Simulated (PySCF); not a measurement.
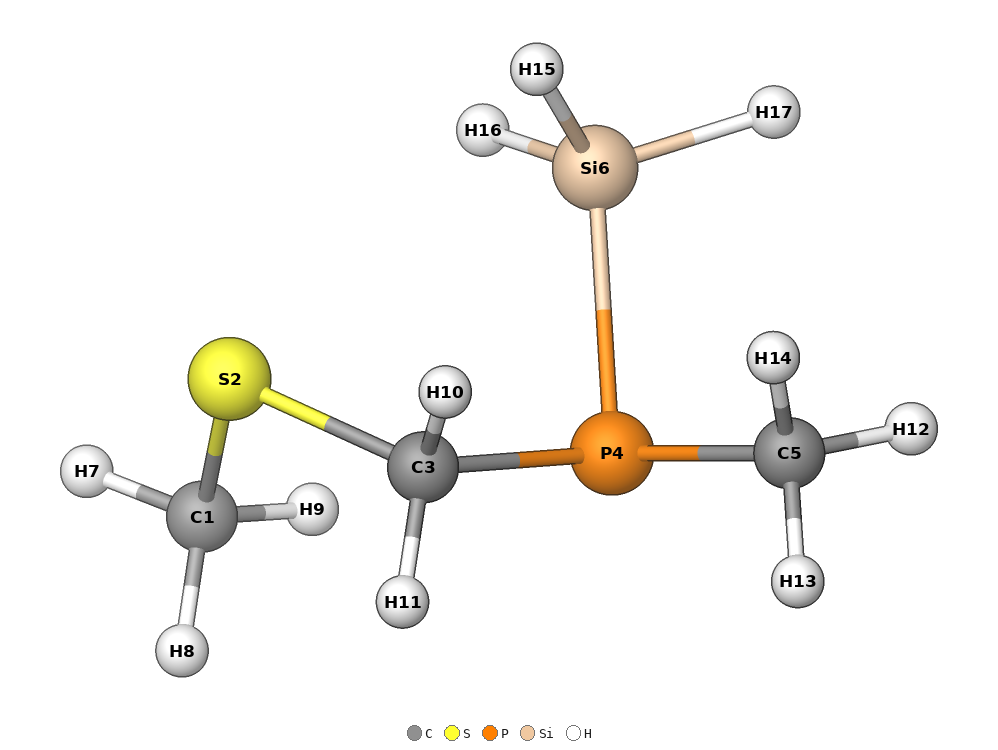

The computed structure is the end point of a PBE0-D3(BJ)/def2-SVP optimisation. No frequency run is at hand to confirm it as a minimum. Method: B3LYP/pcJ-1 indirect spin-spin coupling, non-relativistic, gas phase (PySCF 2.14.0). Isotopes: 13C, 1H, 31P, 33S, 29Si.

Give the spin–spin coupling constants of these pairs, with the number of bonds between them: P4/C5, Si6/H15, Si6/H16, Si6/H17, C3/Si6, P4/H14, P4/H13, P4/H17, P4/H12, P4/H16, P4/H11, C5/Si6, Si6/H14, Si6/H13.

```
    pair  bonds apart  J (Hz)
  P4, C5            1   −36.4
Si6, H15            1  −217.8
Si6, H16            1  −233.5
Si6, H17            1  −193.9
 C3, Si6            2     1.2
 P4, H14            2    −0.9
 P4, H13            2    13.6
 P4, H17            2    26.9
 P4, H12            2    18.2
 P4, H16            2    33.2
 P4, H11            2    36.2
 C5, Si6            2     1.5
Si6, H14            3    −8.3
Si6, H13            3   −18.5
```

Timing: the B3LYP/pcJ-1 indirect spin-spin coupling run behind this (17 atoms in its input) took 1.7 min on one thread of Arm Neoverse V2, with a peak memory of 1.3 GiB. The host was shared with other jobs.
